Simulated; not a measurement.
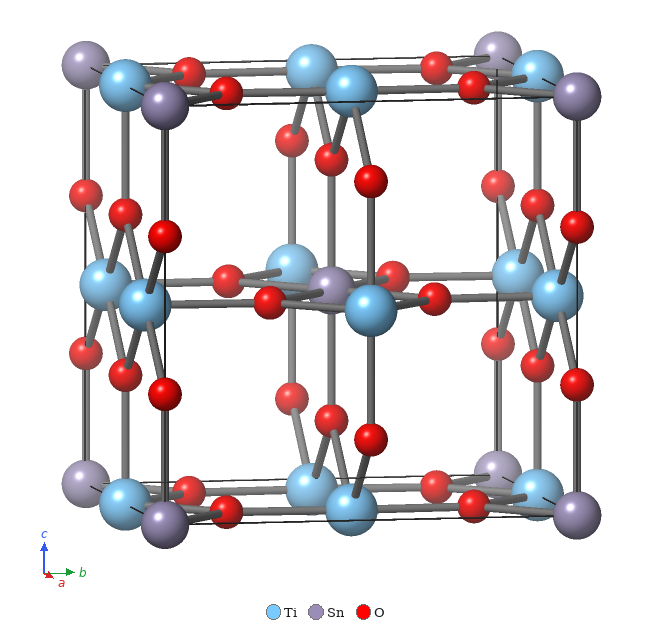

Shown here is a ball-and-stick view of the crystal, taken slightly off an axis. Thin lines show the conventional unit cell, with boundary atoms drawn in all their periodic places.

Ti$_{3}$SnO$_{8}$, space group Immm (No. 71), a = 6.065 Å, b = 6.639 Å, c = 6.643 Å, α = 90.00°, β = 90.00°, γ = 90.00°. The structure was taken from a structure type filled with these elements by a generator (whether the compound takes this form wasn't checked). Earlier steps of the study may have refined or changed the cell and positions. It was run through an electronic-structure code as a DFT input.

This one geometry was computed with an electronic-structure code (DFT, plane waves, PAW) at three levels of theory: PBE, PBE+U (U_eff = 4.00 eV on Ti d) and r2SCAN.

Which level gives the highest pressure at this volume, and what does that say about its equilibrium volume?

Answer. Highest: PBE+U (U_eff = 4.00 eV on Ti d) (2.3 GPa), which points to the largest equilibrium volume. Lowest, with the smallest volume: r2SCAN (-6.0 GPa). Levels within 0.5 GPa of each other can't be told apart.

How does the band gap change with the level of theory?

Answer. PBE: a gap of 1.71 eV, direct; r2SCAN: a gap of 2.14 eV, direct; PBE+U (U_eff = 4.00 eV on Ti d): a gap of 2.16 eV, direct.

Collect the results in a table.

Answer.
| level | cutoff (eV) | k-mesh of the run's cell | gap (eV) | pressure (GPa) |
| --- | --- | --- | --- | --- |
| PBE | 420 | 6×6×6 | 1.71 | 0.0 |
| PBE+U (U_eff = 4.00 eV on Ti d) | 420 | 6×6×6 | 2.16 | 2.3 |
| r2SCAN | 500 | 6×6×6 | 2.14 | -6.0 |

Gaps are taken on the k-mesh, the band path or extra points of each run.

Wall times with 12 atoms in the input: PBE+U single point, 34 s; PBE single point, 43 s; r2SCAN single point, 45 s. They ran on 4 threads of Intel Xeon at 2.7 GHz. Launch command: `dft run input.yaml --threads 4 --pin off --max-ram 8192MiB --backend cpu --events-out ev --progress --plain --runs-dir out`. The times give a sense of scale, and aren't a controlled comparison. The hosts were shared with other jobs. The program was a development build.
